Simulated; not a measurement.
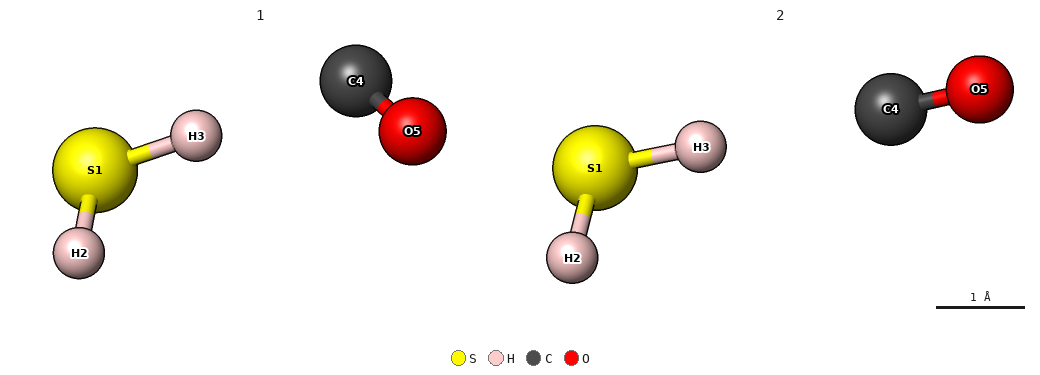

Two geometries of CH2OS, drawn at one scale. One is the start of a relaxation, the other its converged end. The picture is a ball-and-stick view, seen from a free direction.

The calculation used RKS PBE-D4/cc-pVDZ. Set-up: no spin polarisation; force threshold 0.02 eV/Å; at most 40 steps.

**Which of the two is the end point?**

Structure 2 is the relaxed one. The run prepares the start of a later molecular dynamics calculation, from a guessed geometry. After 15 accepted moves (20 points after the start) the energy has fallen by 0.110 eV. The largest force component goes from 1.4 to 0.014 eV/Å. The line search rejected the trial steps at points 2, 7, 10, 12, 17 of the run, counted from 0. The forces were under the threshold at step 9 (counted from 0), but the run went on from there. The largest move after the best rigid fit is that of O5, 0.72 Å. By element the largest moves are O 0.72 Å, C 0.46 Å, H 0.35 Å, S 0.25 Å. Among the contacts that change: S1–H2 1.328 → 1.366 Å, S1–H3 1.341 → 1.368 Å, C4–O5 1.129 → 1.145 Å.

The PBE-D4/cc-pVDZ relaxation behind this (5 atoms in its input) took 15 s (wall time) on one thread of AMD EPYC 7B13 (Zen 3), with a peak memory of 0.13 GiB. The command was `dft run input.yaml --threads 1 --pin off --max-ram 2048MiB --backend cpu --events-out ev --progress --plain --runs-dir out`. The host was shared with other jobs. The program was a development build.
